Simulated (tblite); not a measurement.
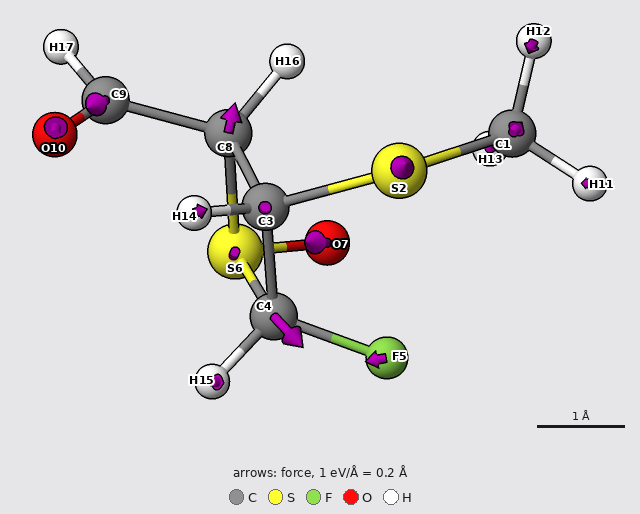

Starting geometry of C$_{5}$H$_{7}$FO$_{2}$S$_{2}$ with the computed forces as purple arrows. A ball-and-stick model, seen at a tilt.

Method: GFN2-xTB geometry optimisation, gas phase (tblite). 

> Is this structure relaxed? If not, where do the atoms go?

It isn't relaxed: the largest force vector, on S6, is 4.70 eV/Å. The final displacements have little in common with the starting forces (cosine between the two patterns 0.22). The atom that moves furthest after the best rigid fit is H11 (0.67 Å). Largest moves by element: H 0.67 Å, O 0.57 Å, S 0.41 Å, F 0.18 Å, C 0.18 Å. Among the contacts that change: C4–S6 1.772 → 1.900 Å, S6–C8 1.811 → 1.915 Å, S6–O7 1.512 → 1.451 Å, C4–F5 1.400 → 1.349 Å. Bond angles that change, for instance: C1–S2–C3 115.1° → 103.6°, O7–S6–C8 116.0° → 106.1°, S2–C3–H14 113.2° → 103.4°. Groups turn about C1–S2 by about 40°, S2–C3 by about 20°, C8–C9 by about 20°. After 134 geometry steps the energy has fallen by 25.1 kcal/mol.

Time and hardware: the GFN2-xTB geometry optimisation behind this (17 atoms in its input) took 2.6 s of wall time on one thread of Intel Xeon at 2.7 GHz, with a peak memory of 0.18 GiB. The host was shared with other jobs, which can slow a run.
